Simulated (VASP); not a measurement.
# Electron bands of 2H-WTe₂ monolayer, by element

2H-WTe₂ monolayer, with a = 3.535 Å in the plane. Calculated in VASP with the r²SCAN functional (a plane-wave cutoff of 350 eV and 12 × 12 × 1 k-points). The size of the dots shows how much of each state lies on each element, as shares of the weight projected on atoms.

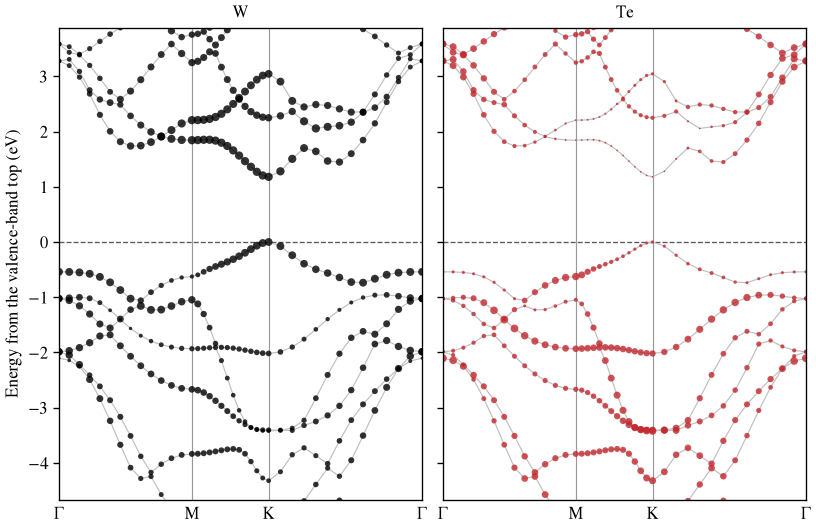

At the valence-band top, at K, 86 % of the weight lies on W and 14 % on Te. At the conduction-band bottom, at K, 96 % of the weight lies on W and 4 % on Te. Both band edges lie at K on this path. The smallest gap on the path, 1.18 eV, is a vertical one to within 0.01 eV. Spin–orbit coupling is left out.

Run time: 35 s on 4 MPI ranks of AMD EPYC 9R45 (Zen 5), shared host (VASP, SCF and bands, r2SCAN+rVV10, Te2W, 3 atoms, k-mesh 12×12×1, cutoff 350 eV).
